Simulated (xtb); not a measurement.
# CuN2H8O2: frequency calculation (part 1 of 2)

The run: frequency calculation of CuN2H8O2 (cis-Cu(NH3)2(OH)2), multiplicity 2. Method and program: GFN2-xTB (xtb 6.7.1).

The geometry was optimised with GFN2-xTB.

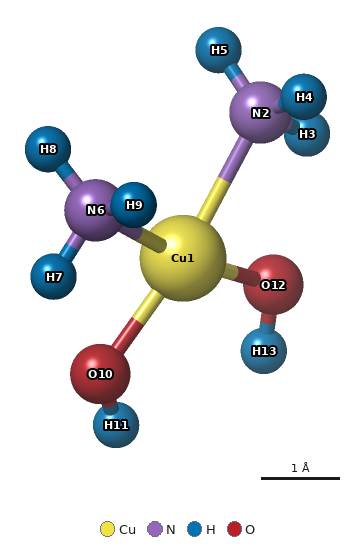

The structure as given in the input (ball-and-stick view, seen at a tilt; atoms are numbered from 1 in the order of the input). Sticks mark near contacts.

Key numbers:

```tsv
quantity	value
outcome	converged
electrons treated	41
total energy	−21.902058 hartree
dispersion energy	−0.006188 hartree
basis functions	34
zero-point energy	0.096795 hartree
dipole moment	6.60 D
wavenumbers, lowest and highest	18i and 3671 cm⁻¹
hardware	1 thread of Intel Xeon @ 2.70GHz, 189 GiB of memory available, shared host
wall time	0.51 s
peak memory	0.072 GiB
```

Notes:

Settings chosen away from the usual ones: method = gfn2-xtb; task = frequencies; x = {"symmetry_threshold": 0.05}; geo = {"prev": "A"}. The record of the run, not the program, notes: no spin polarisation: high-spin states lie too high.

The input (start.xyz):
```
13

Cu    -0.37327    -0.36877    -0.00664
N      1.76855    -0.35514     0.00968
H      1.79984    -1.37037     0.05864
H      2.22143     0.03871     0.82367
H      2.22798    -0.04205    -0.83513
N     -0.33317     1.77289     0.01554
H     -1.34698     1.81766    -0.04970
H      0.07967     2.23462    -0.78396
H     -0.02862     2.21396     0.87316
O     -2.20163    -0.11618    -0.12412
H     -2.69930    -0.93377    -0.13841
O     -0.14527    -2.20213     0.08257
H     -0.96923    -2.68942     0.07470
```

File detailed.inp:
```
$symmetry
   desy=0.05
$end
```

Command:
```bash
xtb start.xyz -c 0 --uhf 1 -I detailed.inp --hess > start.out 2> xtb.err
```

Log:
```
* xtb version 6.7.1
   ID    Z sym.   atoms
    1   29 Cu     1
    2    7 N      2, 6
    3    1 H      3-5, 7-9, 11, 13
    4    8 O      10, 12

           -------------------------------------------------
          |                Calculation Setup                |
           -------------------------------------------------

          program call               : xtb start.xyz -c 0 --uhf 1 -I detailed.inp --hess
          coordinate file            : start.xyz
          omp threads                :                     1

molecular fragmentation (1/2 indicates fragments):
1111111111122
# atoms in fragment 1/2:    11     2
 fragment masses (1/2) :      114.61       17.01
CMA distance (Bohr)    :   4.203
constraining FC (au)   :  0.0500

           -------------------------------------------------
          |                 G F N 2 - x T B                 |
           -------------------------------------------------

      * Hamiltonian:
        H0-scaling (s, p, d)           1.850000    2.230000    2.230000
        zeta-weighting                 0.500000
      * Dispersion:
        s8                             2.700000
        a1                             0.520000
        a2                             5.000000
        s9                             5.000000
      * Repulsion:
        kExp                           1.500000    1.000000
        rExp                           1.000000
      * Coulomb:
        alpha                          2.000000
        third order                    shell-resolved
        anisotropic                    true
        a3                             3.000000
        a5                             4.000000
        cn-shift                       1.200000
        cn-exp                         4.000000
        max-rad                        5.000000

          ...................................................
          :                      SETUP                      :
          :.................................................:
          :  # basis functions                  34          :
          :  # atomic orbitals                  33          :
          :  # shells                           19          :
          :  # electrons                        41          :
          :  max. iterations                   250          :
          :  Hamiltonian                  GFN2-xTB          :
          :  restarted?                      false          :
          :  GBSA solvation                  false          :
          :  PC potential                    false          :
          :  electronic temp.          300.0000000     K    :
          :  accuracy                    1.0000000          :
          :  -> integral cutoff          0.2500000E+02      :
          :  -> integral neglect         0.1000000E-07      :
          :  -> SCF convergence          0.1000000E-05 Eh   :
          :  -> wf. convergence          0.1000000E-03 e    :
          :  Broyden damping             0.4000000          :
          :  net charge                          0          :
          :  unpaired electrons                  1          :
          ...................................................

 iter      E             dE          RMSdq      gap      omega  full diag
   1    -21.8467601 -0.218468E+02  0.593E+00    7.94       0.0  T
   2    -22.0448675 -0.198107E+00  0.263E+00    6.92       1.0  T
   3    -22.0500125 -0.514509E-02  0.153E+00    7.08       1.0  T
   4    -22.0505823 -0.569804E-03  0.543E-01    7.07       1.0  T
   5    -22.0507793 -0.196973E-03  0.263E-01    7.04       1.0  T
   6    -22.0508102 -0.308423E-04  0.981E-02    7.01       1.0  T
   7    -22.0508469 -0.367002E-04  0.340E-02    7.04       1.0  T
   8    -22.0508495 -0.266974E-05  0.715E-03    7.03       3.9  T
   9    -22.0508497 -0.118673E-06  0.196E-03    7.03      14.2  T
  10    -22.0508497 -0.100666E-07  0.658E-04    7.03      42.1  T
  11    -22.0508497 -0.380822E-09  0.277E-04    7.03     100.1  T

   *** convergence criteria satisfied after 11 iterations ***

         #    Occupation            Energy/Eh            Energy/eV
      -------------------------------------------------------------
         1        2.0000           -0.6411674             -17.4471
       ...           ...                  ...                  ...
        15        2.0000           -0.3792778             -10.3207
        16        2.0000           -0.3789669             -10.3122
        17        2.0000           -0.3642041              -9.9105
        18        2.0000           -0.3570854              -9.7168
        19        2.0000           -0.3537428              -9.6258
        20        2.0000           -0.3417502              -9.2995
        21        1.0000           -0.3051986              -8.3049 (HOMO)
        22                         -0.0468751              -1.2755 (LUMO)
        23                         -0.0015918              -0.0433
        24                          0.0327083               0.8900
        25                          0.1476476               4.0177
        26                          0.1901697               5.1748
       ...                                ...                  ...
        33                          0.5157956              14.0355
      -------------------------------------------------------------
                  HL-Gap            0.2583235 Eh            7.0293 eV
             Fermi-level           -0.2497556 Eh           -6.7962 eV

 SCC (total)                   0 d,  0 h,  0 min,  0.007 sec
 SCC setup                      ...        0 min,  0.000 sec (  1.487%)
 Dispersion                     ...        0 min,  0.000 sec (  0.782%)
 classical contributions        ...        0 min,  0.000 sec (  0.272%)
 integral evaluation            ...        0 min,  0.001 sec ( 14.812%)
 iterations                     ...        0 min,  0.003 sec ( 50.397%)
 molecular gradient             ...        0 min,  0.002 sec ( 30.344%)
 printout                       ...        0 min,  0.000 sec (  1.790%)

         :::::::::::::::::::::::::::::::::::::::::::::::::::::
         ::                     SUMMARY                     ::
         :::::::::::::::::::::::::::::::::::::::::::::::::::::
         :: total energy             -21.902058130298 Eh    ::
         :: gradient norm              0.000065789598 Eh/a0 ::
         :: HOMO-LUMO gap              7.029338877512 eV    ::
         ::.................................................::
         :: SCC energy               -22.050828224228 Eh    ::
         :: -> isotropic ES            0.143474975343 Eh    ::
         :: -> anisotropic ES         -0.001052328042 Eh    ::
         :: -> anisotropic XC          0.003695326165 Eh    ::
         :: -> dispersion             -0.006188432083 Eh    ::
         :: repulsion energy           0.148770093930 Eh    ::
         :: add. restraining           0.000000000000 Eh    ::
         :: total charge               0.000000000000 e     ::
         :::::::::::::::::::::::::::::::::::::::::::::::::::::

           -------------------------------------------------
          |                Numerical Hessian                |
           -------------------------------------------------
step length          :   0.00500
SCC accuracy         :   0.30000
Hessian scale factor :   1.00000
frozen atoms in %    :   0.00000    0
RMS gradient         :   0.00007
estimated CPU  time      0.01 min

writing file <hessian>.

 projected vibrational frequencies (cm⁻¹)
eigval :       -0.00    -0.00    -0.00    -0.00     0.00     0.00
eigval :      -17.79   110.16   127.83   130.30   142.65   144.43
eigval :      145.15   184.01   192.04   279.70   319.12   403.22
eigval :      420.95   457.21   462.27   505.25   515.59   765.81
eigval :      831.50  1113.79  1127.75  1500.81  1507.41  1527.34
eigval :     1530.58  3387.36  3391.74  3461.04  3464.00  3490.66
eigval :     3492.04  3667.30  3671.23
           -------------------------------------------------
          |                Property Printout                |
           -------------------------------------------------

    * Orbital Energies and Occupations

         #    Occupation            Energy/Eh            Energy/eV
      -------------------------------------------------------------
         1        2.0000           -0.6411656             -17.4470
       ...           ...                  ...                  ...
         9        2.0000           -0.4848480             -13.1934
        10        2.0000           -0.4659404             -12.6789
        11        2.0000           -0.4562636             -12.4156
        12        2.0000           -0.4337574             -11.8031
        13        2.0000           -0.4006887             -10.9033
        14        2.0000           -0.3899656             -10.6115
        15        2.0000           -0.3792768             -10.3206
        16        2.0000           -0.3789667             -10.3122
        17        2.0000           -0.3642018              -9.9104
        18        2.0000           -0.3570845              -9.7168
        19        2.0000           -0.3537415              -9.6258
        20        2.0000           -0.3417501              -9.2995
        21        1.0000           -0.3051974              -8.3048 (HOMO)
        22                         -0.0468733              -1.2755 (LUMO)
        23                         -0.0015904              -0.0433
        24                          0.0327099               0.8901
        25                          0.1476479               4.0177
        26                          0.1901719               5.1748
        27                          0.1912555               5.2043
        28                          0.1980861               5.3902
        29                          0.2047402               5.5713
        30                          0.2375803               6.4649
        31                          0.2527483               6.8776
        32                          0.4273801              11.6296
        33                          0.5157957              14.0355
      -------------------------------------------------------------
                  HL-Gap            0.2583240 Eh            7.0294 eV
             Fermi-level           -0.2497545 Eh           -6.7962 eV

     #   Z          covCN         q      C6AA      α(0)
     1  29 Cu       2.711     0.344   143.858    27.311
     2   7 N        3.204    -0.349    28.979     7.995
     3   1 H        0.860     0.227     0.979     1.550
     4   1 H        0.860     0.181     1.210     1.723
     5   1 H        0.860     0.181     1.209     1.723
     6   7 N        3.203    -0.349    28.979     7.995
     7   1 H        0.860     0.227     0.979     1.550
     8   1 H        0.860     0.181     1.210     1.723
     9   1 H        0.860     0.181     1.209     1.723
    10   8 O        1.538    -0.657    26.657     6.965
    11   1 H        0.806     0.246     0.908     1.496
    12   8 O        1.538    -0.657    26.656     6.965
    13   1 H        0.806     0.246     0.908     1.497
```
